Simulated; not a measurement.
## GeHCl3: molecular dynamics (part 1 of 2)

GeHCl3, computed with RHF/def2-SVP.

One setting was made poor on purpose. It belongs to a series of runs on one base structure; here: dynamics from the start.

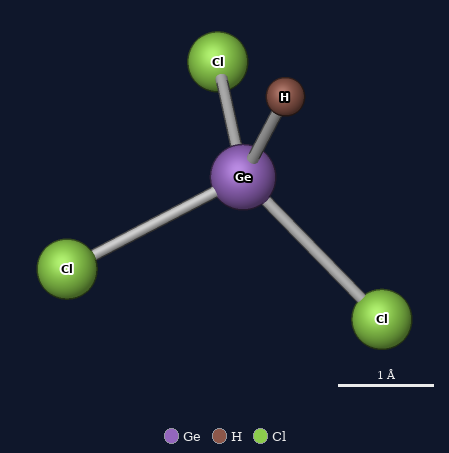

**Figure 1.** The structure as given in the input (ball-and-stick view, seen at a tilt). Sticks mark near contacts. Bond lengths as drawn: Cl–Ge 2.14 Å and Ge–H 1.51 Å.

## The input
```yaml
crystal:
  periodic: [false, false, false]
  atoms:
    - { symbol: Ge, position_ang: [0.000397, 0.0, 0.010974] }
    - { symbol: H, position_ang: [0.000318, 0.0, 1.522769] }
    - { symbol: Cl, position_ang: [2.002979, 0.0, -0.733554] }
    - { symbol: Cl, position_ang: [-1.000698, 1.734202, -0.734044] }
    - { symbol: Cl, position_ang: [-1.000698, -1.734202, -0.734044] }
basis:
  gaussian: { orbitals: def2-SVP }
hamiltonian:
  xc: hf
md:
  timestep: 4.0
  n_steps: 40
  ensemble: nvt_langevin
  temperature: 700.0
  initial_velocities: maxwell_boltzmann
  seed: 501006
  friction: 0.05
```

Launch command:
```bash
dft run input.yaml --threads 2 --pin off --max-ram 3072MiB --backend cpu --events-out ev --progress --plain --runs-dir out
```

## The program's output
```
Engine: dft, aarch64-unknown-linux-gnu
Functional definition: HF
  exchange = exact_x
  correlation = 0
897 factors; integrals over basis functions are off by at most 3.5e-4 eV
mean field evaluation 1: about -93983.3786 eV, gradient 2.2e1 eV
mean field evaluation 2: about -93983.4028 eV, gradient 2.2e1 eV
mean field evaluation 4: about -93984.9394 eV, gradient 1.9e0 eV
mean field evaluation 8: about -93984.9542 eV, gradient 1.1e-4 eV
mean field -93984.95417379 eV, -3453.8833605967 hartree, gradient 2.4e-5 eV, S^2 0.000000; 0 other end points of the search recorded, 0 dependent functions left out
the calculation of the forces begins
reference -93984.95417379 eV, -3453.8833605967 hartree; 42, 42 occupied and 49, 49 virtual orbitals, 897 factors
md step     0: t =     0.00 fs  T =   560.0 K  F+E_penalty+E_count = -93984.95417379 eV  E_kin = 0.361928 eV  (33 SCF iters)
these checks for a lower state are left out or cut short: starts, cluster_reference, orbital_swaps, neighbouring_geometries, increment
897 factors; integrals over basis functions are off by at most 3.5e-4 eV
mean field evaluation 16: about -93984.9370 eV, gradient 1.4e-4 eV
mean field -93984.93699628 eV, -3453.8827293348 hartree, gradient 2.5e-5 eV, S^2 0.000000; 0 other end points of the search recorded, 0 dependent functions left out
[... from here on the field's lines of each further geometry are left out, up to the last ...]
md step     1: t =     4.00 fs  T =   332.7 K  F+E_penalty+E_count = -93984.93699628 eV  E_kin = 0.215009 eV  (34 SCF iters)
md step     2: t =     8.00 fs  T =   495.5 K  F+E_penalty+E_count = -93984.85134618 eV  E_kin = 0.320212 eV  (33 SCF iters)
md step     3: t =    12.00 fs  T =   310.7 K  F+E_penalty+E_count = -93984.75907446 eV  E_kin = 0.200790 eV  (31 SCF iters)
md step     4: t =    16.00 fs  T =   309.1 K  F+E_penalty+E_count = -93984.77504893 eV  E_kin = 0.199758 eV  (32 SCF iters)
md step     5: t =    20.00 fs  T =   309.2 K  F+E_penalty+E_count = -93984.74330925 eV  E_kin = 0.199829 eV  (30 SCF iters)
md step     6: t =    24.00 fs  T =   381.0 K  F+E_penalty+E_count = -93984.82638246 eV  E_kin = 0.246272 eV  (32 SCF iters)
md step     7: t =    28.00 fs  T =   438.1 K  F+E_penalty+E_count = -93984.76249665 eV  E_kin = 0.283126 eV  (31 SCF iters)
md step     8: t =    32.00 fs  T =   528.2 K  F+E_penalty+E_count = -93984.80913002 eV  E_kin = 0.341363 eV  (31 SCF iters)
md step     9: t =    36.00 fs  T =   594.2 K  F+E_penalty+E_count = -93984.79484682 eV  E_kin = 0.384014 eV  (32 SCF iters)
md step    10: t =    40.00 fs  T =   514.8 K  F+E_penalty+E_count = -93984.83229418 eV  E_kin = 0.332727 eV  (33 SCF iters)
md step    11: t =    44.00 fs  T =   661.2 K  F+E_penalty+E_count = -93984.82725991 eV  E_kin = 0.427307 eV  (31 SCF iters)
md step    12: t =    48.00 fs  T =   659.4 K  F+E_penalty+E_count = -93984.86010594 eV  E_kin = 0.426190 eV  (33 SCF iters)
md step    13: t =    52.00 fs  T =   467.2 K  F+E_penalty+E_count = -93984.83279268 eV  E_kin = 0.301926 eV  (32 SCF iters)
md step    14: t =    56.00 fs  T =   661.2 K  F+E_penalty+E_count = -93984.75991283 eV  E_kin = 0.427331 eV  (32 SCF iters)
md step    15: t =    60.00 fs  T =   542.5 K  F+E_penalty+E_count = -93984.78066458 eV  E_kin = 0.350606 eV  (33 SCF iters)
md step    16: t =    64.00 fs  T =   667.5 K  F+E_penalty+E_count = -93984.75311611 eV  E_kin = 0.431435 eV  (33 SCF iters)
md step    17: t =    68.00 fs  T =   778.5 K  F+E_penalty+E_count = -93984.60818599 eV  E_kin = 0.503156 eV  (31 SCF iters)
md step    18: t =    72.00 fs  T =   779.7 K  F+E_penalty+E_count = -93984.68215069 eV  E_kin = 0.503895 eV  (34 SCF iters)
md step    19: t =    76.00 fs  T =   946.2 K  F+E_penalty+E_count = -93984.46102176 eV  E_kin = 0.611511 eV  (32 SCF iters)
md step    20: t =    80.00 fs  T =   859.2 K  F+E_penalty+E_count = -93984.26042464 eV  E_kin = 0.555329 eV  (57 SCF iters)
md step    21: t =    84.00 fs  T =  1291.9 K  F+E_penalty+E_count = -93984.62529925 eV  E_kin = 0.834978 eV  (32 SCF iters)
md step    22: t =    88.00 fs  T =  1545.6 K  F+E_penalty+E_count = -93984.08191159 eV  E_kin = 0.998927 eV  (33 SCF iters)
md step    23: t =    92.00 fs  T =  2645.6 K  F+E_penalty+E_count = -93983.01896714 eV  E_kin = 1.709828 eV  (37 SCF iters)
md step    24: t =    96.00 fs  T =  1075.5 K  F+E_penalty+E_count = -93982.15693804 eV  E_kin = 0.695074 eV  (33 SCF iters)
md step    25: t =   100.00 fs  T =  2675.2 K  F+E_penalty+E_count = -93983.32931137 eV  E_kin = 1.728979 eV  (33 SCF iters)
md step    26: t =   104.00 fs  T =  2332.5 K  F+E_penalty+E_count = -93982.20702130 eV  E_kin = 1.507495 eV  (38 SCF iters)
md step    27: t =   108.00 fs  T =  9255.0 K  F+E_penalty+E_count = -93980.24002317 eV  E_kin = 5.981505 eV  (37 SCF iters)
md step    28: t =   112.00 fs  T =  3874.6 K  F+E_penalty+E_count = -93978.11733592 eV  E_kin = 2.504166 eV  (30 SCF iters)
md step    29: t =   116.00 fs  T =  1270.2 K  F+E_penalty+E_count = -93977.44373883 eV  E_kin = 0.820940 eV  (32 SCF iters)
md step    30: t =   120.00 fs  T =   901.5 K  F+E_penalty+E_count = -93977.20051923 eV  E_kin = 0.582648 eV  (32 SCF iters)
md step    31: t =   124.00 fs  T =   672.0 K  F+E_penalty+E_count = -93977.08074996 eV  E_kin = 0.434285 eV  (31 SCF iters)
md step    32: t =   128.00 fs  T =   561.1 K  F+E_penalty+E_count = -93977.00552835 eV  E_kin = 0.362652 eV  (32 SCF iters)
md step    33: t =   132.00 fs  T =   520.1 K  F+E_penalty+E_count = -93976.98805876 eV  E_kin = 0.336121 eV  (32 SCF iters)
md step    34: t =   136.00 fs  T =   896.3 K  F+E_penalty+E_count = -93977.07136844 eV  E_kin = 0.579302 eV  (33 SCF iters)
md step    35: t =   140.00 fs  T =   673.0 K  F+E_penalty+E_count = -93977.22528536 eV  E_kin = 0.434978 eV  (32 SCF iters)
md step    36: t =   144.00 fs  T =   950.1 K  F+E_penalty+E_count = -93977.45246480 eV  E_kin = 0.614040 eV  (32 SCF iters)
md step    37: t =   148.00 fs  T =  1606.8 K  F+E_penalty+E_count = -93977.83004046 eV  E_kin = 1.038500 eV  (31 SCF iters)
md step    38: t =   152.00 fs  T =  1960.8 K  F+E_penalty+E_count = -93978.45367153 eV  E_kin = 1.267252 eV  (29 SCF iters)
md step    39: t =   156.00 fs  T =  3587.0 K  F+E_penalty+E_count = -93979.72407564 eV  E_kin = 2.318298 eV  (33 SCF iters)
the calculation of the forces begins
reference -93982.60638737 eV, -3453.7970810373 hartree; 42, 42 occupied and 49, 49 virtual orbitals, 899 factors
899 factors; integrals over basis functions are off by at most 5.0e-4 eV
mean field evaluation 320: about -93982.6064 eV, gradient 2.3e-5 eV
mean field -93982.60638737 eV, -3453.7970810373 hartree, gradient 2.0e-5 eV, S^2 0.000000; 1 other end points of the search recorded, 0 dependent functions left out
the calculation of the forces begins
reference -93982.60638737 eV, -3453.7970810373 hartree; 42, 42 occupied and 49, 49 virtual orbitals, 899 factors
md step    40: t =   160.00 fs  T =  6688.8 K  F+E_penalty+E_count = -93982.60638737 eV  E_kin = 4.322983 eV  (34 SCF iters)
```

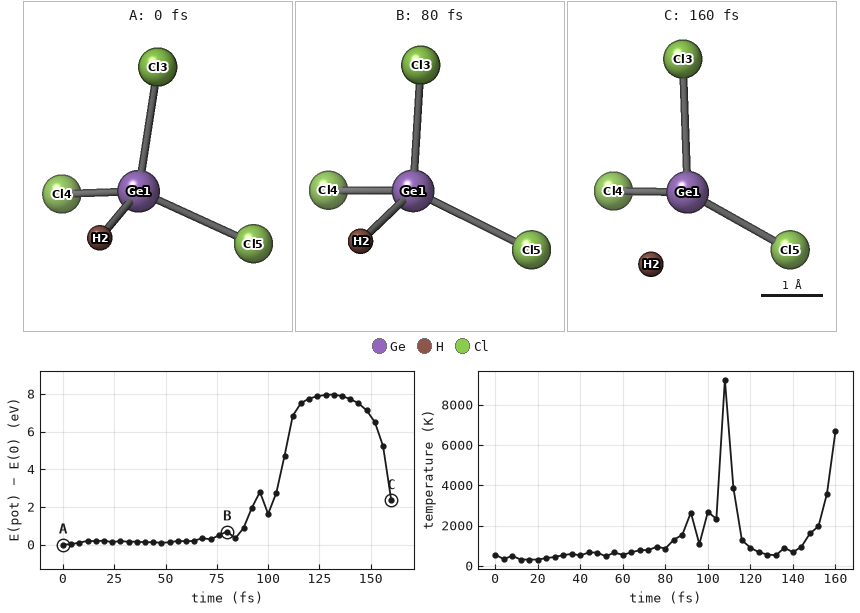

**Figure 2.** Frames of the molecular dynamics (ball-and-stick, seen at a tilt) above the curves, on which the letters mark them. The trajectory kept here has 41 frames over 160 fs. The temperature starts at 560 K, ranges from 309 to 9255 K and averages 2183 K over the second half. The potential energy ends 2.348 eV above its first value. After an unweighted best fit of the last frame on the first, the root-mean-square displacement is 0.34 Å, and H2 has moved furthest (0.55 Å).

```
Total energy: -93982.60638737 eV, -3453.7970810373 hartree
Atom 0 at     0.205280    -0.078708     0.161211 Å, force     2.277824     1.657309     4.186697 eV/Å
Atom 1 at     0.087725    -0.111316     2.296988 Å, force     0.371850     0.284091    -3.860089 eV/Å
Atom 2 at     2.274823     0.334976    -0.564052 Å, force    -1.044141    -0.892644     0.664433 eV/Å
Atom 3 at    -0.746014     1.461194    -0.861313 Å, force    -0.896027     1.246386    -0.262374 eV/Å
Atom 4 at    -0.847351    -1.732480    -0.371241 Å, force    -0.709506    -2.295142    -0.728666 eV/Å
Dipole moment:    -0.115109    -0.142159     0.160610 e Å
```

## Trajectory as extended XYZ (Å, eV, eV/Å), 41 frames, from step=0 to step=40
```
5
Properties=species:S:1:pos:R:3:forces:R:3 step=0 time_fs=0.0 energy=-93984.95417 temperature=560.0
Ge    0.0004    0.0000    0.0110    0.0002   0.0000  -0.0009
H     0.0003    0.0000    1.5228   -0.0004   0.0000   0.0013
Cl    2.0030    0.0000   -0.7336    0.0002   0.0000  -0.0004
Cl   -1.0007    1.7342   -0.7340    0.0000  -0.0002   0.0000
Cl   -1.0007   -1.7342   -0.7340    0.0000   0.0002   0.0000
5
Properties=species:S:1:pos:R:3:forces:R:3 step=1 time_fs=4.0 energy=-93984.93700 temperature=332.7
Ge    0.0008   -0.0113   -0.0002   -0.3221   0.5726   0.2675
H    -0.0732    0.0483    1.5067    0.1250  -0.1333   0.0670
Cl    1.9989   -0.0100   -0.7027    0.3007  -0.0226  -0.0918
Cl   -0.9962    1.7414   -0.7328    0.0570  -0.0615  -0.0852
Cl   -1.0018   -1.7190   -0.7415   -0.1607  -0.3552  -0.1575
5
Properties=species:S:1:pos:R:3:forces:R:3 step=2 time_fs=8.0 energy=-93984.85135 temperature=495.5
Ge    0.0018   -0.0211   -0.0033   -0.3171   0.8796  -1.0586
H    -0.1038   -0.0263    1.4330    0.0656   0.0374   1.7418
Cl    1.9962   -0.0275   -0.6763    0.5706   0.0234  -0.1836
Cl   -0.9953    1.7372   -0.7376    0.1282  -0.1047  -0.0303
Cl   -0.9895   -1.7074   -0.7395   -0.4472  -0.8358  -0.4693
5
Properties=species:S:1:pos:R:3:forces:R:3 step=3 time_fs=12.0 energy=-93984.75907 temperature=310.7
Ge    0.0040   -0.0317   -0.0039   -0.3084   1.1128   2.5329
H    -0.0753   -0.1450    1.6100    0.1633   0.3905  -1.6835
Cl    2.0013   -0.0453   -0.6522    0.6819   0.0940  -0.2501
Cl   -0.9993    1.7341   -0.7352    0.2482  -0.2727   0.1577
Cl   -0.9691   -1.6989   -0.7333   -0.7851  -1.3246  -0.7571
5
Properties=species:S:1:pos:R:3:forces:R:3 step=4 time_fs=16.0 energy=-93984.77505 temperature=309.1
Ge    0.0039   -0.0357    0.0007   -0.2634   1.2044   2.2447
H    -0.0261   -0.1749    1.5781   -0.0194   0.4511  -1.1707
Cl    1.9955   -0.0626   -0.6285    0.9720   0.1364  -0.4056
Cl   -1.0037    1.7260   -0.7321    0.2553  -0.2617   0.1911
Cl   -0.9587   -1.6965   -0.7312   -0.9445  -1.5302  -0.8594
5
Properties=species:S:1:pos:R:3:forces:R:3 step=5 time_fs=20.0 energy=-93984.74331 temperature=309.2
Ge   -0.0008   -0.0402    0.0101   -0.4009   1.3435  -0.8302
H    -0.0197   -0.1346    1.4374   -0.1307   0.1762   2.0427
Cl    1.9795   -0.0827   -0.6174    1.2913   0.1406  -0.5253
Cl   -0.9984    1.7193   -0.7292    0.1880  -0.1770   0.1245
Cl   -0.9541   -1.7048   -0.7353   -0.9477  -1.4832  -0.8117
5
Properties=species:S:1:pos:R:3:forces:R:3 step=6 time_fs=24.0 energy=-93984.82638 temperature=381.0
Ge   -0.0063   -0.0509    0.0106   -0.4272   1.3337   1.6992
H    -0.0268   -0.0509    1.5508   -0.1042   0.0381  -0.5010
Cl    1.9678   -0.0969   -0.6185    1.4249   0.0953  -0.5214
Cl   -0.9777    1.7134   -0.7239    0.0410  -0.0436  -0.0147
Cl   -0.9453   -1.7198   -0.7427   -0.9345  -1.4235  -0.6621
5
Properties=species:S:1:pos:R:3:forces:R:3 step=7 time_fs=28.0 energy=-93984.76250 temperature=438.1
Ge   -0.0082   -0.0647    0.0073   -0.4379   1.2236  -0.2204
H    -0.0582    0.0131    1.4489   -0.1169  -0.1016   1.6420
Cl    1.9615   -0.1077   -0.6132    1.6308   0.0449  -0.5551
Cl   -0.9531    1.7008   -0.7166   -0.1590   0.2292  -0.2551
Cl   -0.9368   -1.7369   -0.7546   -0.9170  -1.3962  -0.6114
5
Properties=species:S:1:pos:R:3:forces:R:3 step=8 time_fs=32.0 energy=-93984.80913 temperature=528.2
Ge   -0.0039   -0.0813    0.0081   -0.5976   1.4419   1.9981
H    -0.1324   -0.0290    1.5550    0.1525  -0.1467  -0.7065
Cl    1.9743   -0.1210   -0.6020    1.4418   0.0528  -0.4021
Cl   -0.9362    1.7027   -0.7095   -0.0697   0.0873  -0.1963
Cl   -0.9301   -1.7478   -0.7622   -0.9270  -1.4353  -0.6931
5
Properties=species:S:1:pos:R:3:forces:R:3 step=9 time_fs=36.0 energy=-93984.79485 temperature=594.2
Ge   -0.0033   -0.0878    0.0170   -0.2340   1.5035   2.2385
H    -0.1879   -0.1277    1.5904    0.3444   0.1249  -1.1934
Cl    2.0054   -0.1256   -0.5915    0.7591   0.0843  -0.1471
Cl   -0.9217    1.7211   -0.7018    0.0916  -0.2072  -0.0283
Cl   -0.9244   -1.7531   -0.7509   -0.9611  -1.5056  -0.8697
5
Properties=species:S:1:pos:R:3:forces:R:3 step=10 time_fs=40.0 energy=-93984.83229 temperature=514.8
Ge   -0.0134   -0.0825    0.0215    0.5164   1.2148   0.0000
H    -0.2220   -0.1737    1.4777    0.1958   0.1885   0.9383
Cl    2.0355   -0.1173   -0.5785    0.0285   0.0918   0.0568
Cl   -0.9168    1.7337   -0.6844    0.0816  -0.1938  -0.0718
Cl   -0.9297   -1.7690   -0.7340   -0.8223  -1.3013  -0.9234
5
Properties=species:S:1:pos:R:3:forces:R:3 step=11 time_fs=44.0 energy=-93984.82726 temperature=661.2
Ge   -0.0252   -0.0761    0.0189    0.5884   0.6429   1.7648
H    -0.2500   -0.1777    1.5733    0.4486   0.2851  -0.9889
Cl    2.0597   -0.1022   -0.5539   -0.4879   0.0587   0.1494
Cl   -0.9155    1.7400   -0.6702    0.0167  -0.1029  -0.1552
Cl   -0.9487   -1.7879   -0.7196   -0.5658  -0.8838  -0.7701
5
Properties=species:S:1:pos:R:3:forces:R:3 step=12 time_fs=48.0 energy=-93984.86011 temperature=659.4
Ge   -0.0381   -0.0715    0.0186    1.0152   0.5221   1.3754
H    -0.1755   -0.1630    1.5563    0.1541   0.2400  -0.5832
Cl    2.0706   -0.0895   -0.5154   -0.6613   0.0183   0.0490
Cl   -0.9061    1.7513   -0.6706   -0.0428  -0.1218  -0.1654
Cl   -0.9672   -1.7979   -0.7022   -0.4653  -0.6585  -0.6759
```

Timing: the run behind this (5 atoms in its input) took 50 s of wall time on 2 threads of Arm Neoverse V1, with a peak memory of 0.19 GiB. The host was shared, and the program was a development build.
